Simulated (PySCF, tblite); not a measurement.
# C₃H₇BO₂: bond homolysis, EPR parameters, part 4 of 4

tblite 0.8.0 and PySCF 2.14.0. Atoms count from 0. The steps go on from the part before.

## 26. Bond homolysis: M06-2X/def2-TZVP

This step combines the energies above: geometries from PBE0-D3(BJ)/def2-SVP, zero-point and thermal terms from GFN2-xTB.

The job: settings as JSON, then the geometry in Å.

```
{"job": {"kind": "bd", "cap": 8, "geom": {"xc": "PBE0", "basis": "def2-SVP", "d3": "d3bj", "grid": 1}, "level": {"xc": "M06-2X", "basis": "def2-TZVP", "grid": 3}}, "charge": 0, "multiplicity": 1}
O      1.453228     1.083738     0.185994
B      1.120454    -0.186787    -0.201827
O      2.036746    -1.107176    -0.627628
C     -0.378190    -0.598007    -0.153254
C     -1.440388     0.435602    -0.469635
C     -1.267465    -0.025321     0.931907
H      2.388586     1.298325     0.140192
H      2.948244    -0.801378    -0.639299
H     -0.606301    -1.622456    -0.462911
H     -1.102297     1.443943    -0.723993
H     -2.321339     0.098981    -1.023137
H     -0.808060     0.664091     1.645640
H     -2.026894    -0.684538     1.361368
```

Output (the driver's rows laid out field by field):

```text
homolysis bond by bond, M06-2X/def2-TZVP // PBE0-D3(BJ)/def2-SVP

row 1
  atoms                   0 6
  elements                O H
  length                  0.9607
  fragments               formula C3H6BO2, charge 0, multiplicity 2, smiles [O]B(O)C1CC1, kept yes, pieces 1, point_group C1, largest_spin O 0.94; formula H, charge 0, multiplicity 2, smiles [H], kept yes, pieces 1
  electronic              494.47
  zero_kelvin             459.34
  enthalpy                465.95
  free_energy             429.09

row 2
  atoms                   1 3
  elements                B C
  length                  1.5548
  fragments               formula BH2O2, charge 0, multiplicity 2, smiles O[B]O, kept yes, pieces 1, point_group C2v, largest_spin B 0.882; formula C3H5, charge 0, multiplicity 2, smiles [CH]1CC1, kept yes, pieces 1, point_group Cs, largest_spin C 0.974
  electronic              492.38
  zero_kelvin             468.31
  enthalpy                472.03
  free_energy             418.14

row 3
  atoms                   0 1
  elements                O B
  length                  1.3694
  fragments               formula HO, charge 0, multiplicity 2, smiles [OH], kept yes, pieces 1, point_group Cinfv, largest_spin O 1.029; formula C3H6BO, charge 0, multiplicity 2, smiles O[B]C1CC1, kept yes, pieces 1, point_group Cs, largest_spin B 0.919
  electronic              624.9
  zero_kelvin             603.5
  enthalpy                609.46
  free_energy             559.85

row 4
  atoms                   3 8
  elements                C H
  length                  1.0943
  fragments               formula C3H6BO2, charge 0, multiplicity 2, smiles OB(O)[C]1CC1, kept yes, pieces 1, point_group C2v, largest_spin C 0.851; formula H, charge 0, multiplicity 2, smiles [H], kept yes, pieces 1
  electronic              455.53
  zero_kelvin             419.05
  enthalpy                425.97
  free_energy             390.0

row 5
  atoms                   4 9
  elements                C H
  length                  1.0935
  fragments               formula C3H6BO2, charge 0, multiplicity 2, smiles OB(O)[C@@H]1[CH]C1, kept yes, pieces 1, point_group C1, largest_spin C 0.97; formula H, charge 0, multiplicity 2, smiles [H], kept yes, pieces 1
  electronic              480.56
  zero_kelvin             442.54
  enthalpy                449.01
  free_energy             412.81
```

It took 14 min on 1 thread of Arm Neoverse N1, shared host; peak memory 0.9 GiB.

Some single points behind these values are not shown above.

Dissociation energies (kJ/mol, gas phase, 298 K for the thermal columns):

```tsv
bond	fragments	electronic	enthalpy	free energy
O0–H6	[O]B(O)C1CC1 + [H]	494.5	465.9	429.1
B1–C3	O[B]O + [CH]1CC1	492.4	472.0	418.1
O0–B1	[OH] + O[B]C1CC1	624.9	609.5	559.9
C3–H8	OB(O)[C]1CC1 + [H]	455.5	426.0	390.0
C4–H9	OB(O)[C@@H]1[CH]C1 + [H]	480.6	449.0	412.8
```

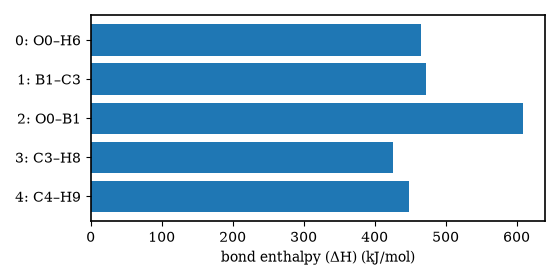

Dissociation energies, as enthalpies.

## 27. EPR parameters (C3H6BO2 radical, OB(O)[C]1CC1): UKS B3LYP, pcH-1 on B C H O

The job: settings as JSON, then the geometry in Å.

```
{"job": {"kind": "epr", "basis": "pcH-1"}, "charge": 0, "multiplicity": 2}
O      2.084228     0.304091     0.954211
B      1.277482     0.026790    -0.118474
O      1.747390    -0.368446    -1.343673
C     -0.233947     0.163999     0.060506
C     -1.572637     0.051597    -0.514021
C     -1.366703     0.496031     0.921526
H      3.025520     0.204768     0.788261
H      2.703626    -0.439278    -1.406713
H     -1.895620     0.795743    -1.253854
H     -1.984555    -0.949057    -0.699606
H     -1.546678     1.548807     1.175736
H     -1.637130    -0.195970     1.729868
```

With the program's defaults for keys left out, this is: UKS B3LYP, pcH-1 on B C H O, non-relativistic, mean-field spin-orbit, GIAO.

What it wrote:

```text
UKS, coarse grid
  cycle   1  E = -293.10259214  |g| = 6.91e-01
  cycle   2  E = -292.91121948  |g| = 1.02e+00
  cycle   3  E = -293.27337403  |g| = 6.18e-02
  cycle   4  E = -293.27465358  |g| = 3.33e-02
  cycle   5  E = -293.27520696  |g| = 6.82e-03
  cycle   6  E = -293.27523187  |g| = 2.11e-03
  cycle   7  E = -293.27523501  |g| = 7.42e-04
UKS, final grid
  cycle   1  E = -293.27521492  |g| = 6.58e-04
  cycle   2  E = -293.27521489  |g| = 7.49e-04
  cycle   3  E = -293.27521514  |g| = 1.08e-04
  cycle   4  E = -293.27521514  |g| = 5.31e-05
  cycle   5  E = -293.27521515  |g| = 3.69e-05
  cycle   6  E = -293.27521515  |g| = 5.11e-06
E = -293.27521515 Eh   <S^2> = 0.7533 (exact 0.7500)
g shifts (ppm)      1          2          3
  rmc          -145       -145       -145
  gc             -2         21         31
  oz_so           5        768       1346
  total        -142        645       1232
hyperfine (MHz)  atom isotope    a_iso     a_fc   dipolar eigenvalues
    0   17O      -1.31      -1.31    -12.52      5.49      7.04
    1   11B     -30.58     -30.58     -6.75      0.39      6.37
    2   17O      -1.33      -1.33    -12.57      5.51      7.06
    3   13C      69.44      69.44    -73.93    -69.05    142.98
    4   13C     -26.39     -26.39     -3.70      0.01      3.69
    5   13C     -26.40     -26.40     -3.70      0.01      3.69
    6    1H      -4.69      -4.69     -4.23     -2.65      6.89
    7    1H      -4.71      -4.71     -4.25     -2.66      6.91
    8    1H      82.50      82.50     -3.96     -3.69      7.64
    9    1H      82.19      82.19     -3.96     -3.71      7.67
   10    1H      82.19      82.19     -3.95     -3.71      7.66
   11    1H      82.42      82.42     -3.96     -3.68      7.64
```

It took 48 s on 1 thread of Arm Neoverse N1, shared host; peak memory 0.85 GiB.

Principal g values 2.00218, 2.00296, 2.00355; g(iso) = 2.00290, against 2.00232 for a free electron.

Hyperfine couplings; where a row names several nuclei, a(iso) is their mean (it holds for fast rotation or exchange) and the dipolar term the largest among them:

```tsv
nuclei	isotope	a(iso) (MHz)	a(iso) (G, at g = 2.0023)	largest dipolar term (MHz)
H8, H9, H10, H11	1H	82.3	29.4	7.7
C3	13C	69.4	24.8	143.0
B1	11B	-30.6	-10.9	-6.8
C4, C5	13C	-26.4	-9.4	-3.7
H6, H7	1H	-4.7	-1.7	6.9
O0, O2	17O	-1.3	-0.5	-12.6
```

Mulliken spin populations:

```tsv
atom	value (e)
O0	0.03
B1	0.03
O2	0.03
C3	0.91
C4	-0.07
C5	-0.07
H6	0.00
H7	0.00
H8	0.03
H9	0.03
H10	0.03
H11	0.03
```

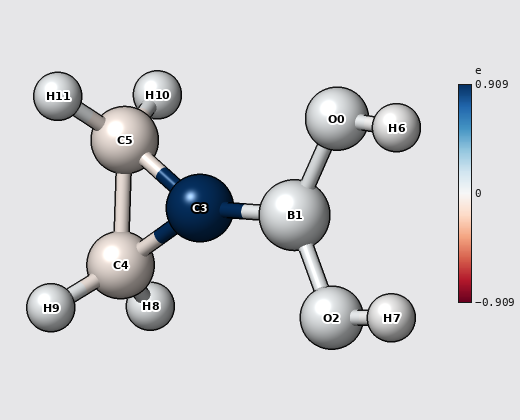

Mulliken spin populations, as colours on the atoms.

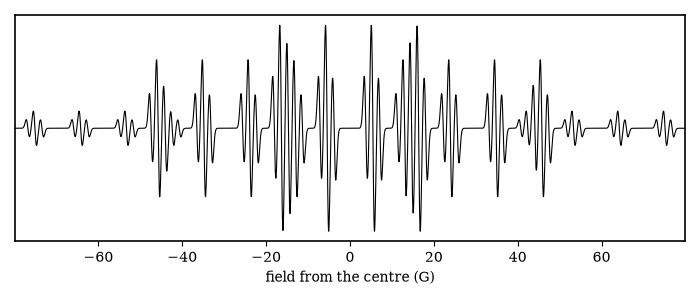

First-order isotropic spectrum (first derivative, main isotopes with spin only, couplings over 0.8 MHz, Gaussian width 0.4 G; couplings of the frozen geometry, rotation of groups not averaged beyond the rows shown).

## 28. Spectra of the species

The job: settings as JSON, then the geometry in Å.

```
{"job": {"kind": "bd", "cap": 8, "geom": {"xc": "PBE0", "basis": "def2-SVP", "d3": "d3bj", "grid": 1}, "level": {"xc": "M06-2X", "basis": "def2-TZVP", "grid": 3}, "spectra": true}, "charge": 0, "multiplicity": 1}
O      1.453228     1.083738     0.185994
B      1.120454    -0.186787    -0.201827
O      2.036746    -1.107176    -0.627628
C     -0.378190    -0.598007    -0.153254
C     -1.440388     0.435602    -0.469635
C     -1.267465    -0.025321     0.931907
H      2.388586     1.298325     0.140192
H      2.948244    -0.801378    -0.639299
H     -0.606301    -1.622456    -0.462911
H     -1.102297     1.443943    -0.723993
H     -2.321339     0.098981    -1.023137
H     -0.808060     0.664091     1.645640
H     -2.026894    -0.684538     1.361368
```

What it wrote:

```text
epr OB(O)[C]1CC1 +0: UKS B3LYP, pcH-1 on B C H O, non-relativistic, mean-field spin-orbit, GIAO
```

It took 48 s on 1 thread of Arm Neoverse N1, shared host; peak memory 0.85 GiB.

This step only lists the spectra that were run on the species above.

## 29. What came out

This closing draws on all 4 parts.

| quantity | value |
| --- | --- |
| strongest single infrared mode (GFN2-xTB) | 1273 cm⁻¹, 314 km/mol |
| zero-point energy (GFN2-xTB) | 64.7 kcal/mol |
| point group | Cs |
| rotational constants (main isotopes) | 6.82, 2.50, 2.14 GHz |
| bond enthalpy (ΔH), O0–H6 (M06-2X/def2-TZVP) | 465.9 kJ/mol |
| bond enthalpy (ΔH), B1–C3 (M06-2X/def2-TZVP) | 472.0 kJ/mol |
| bond enthalpy (ΔH), O0–B1 (M06-2X/def2-TZVP) | 609.5 kJ/mol |
| bond enthalpy (ΔH), C3–H8 (M06-2X/def2-TZVP) | 426.0 kJ/mol |
| bond enthalpy (ΔH), C4–H9 (M06-2X/def2-TZVP) | 449.0 kJ/mol |

In words: No mode is imaginary among the 33: a minimum at this level. The strongest single mode, at 1273 cm⁻¹, moves mainly B1 and H8. GFN2-xTB is a fitted tight-binding method: band positions and strengths are rough. Its intensities can rank the bands wrongly. Relaxing lowered the energy by 0.032 eV in 6 steps; the close pair that moved most is C5–H11, from 1.079 to 1.094 Å (PBE0/def2-SVP). At M06-2X/def2-TZVP the bond enthalpy (ΔH) runs from 426.0 kJ/mol (C3–H8) to 609.5 kJ/mol (O0–B1).
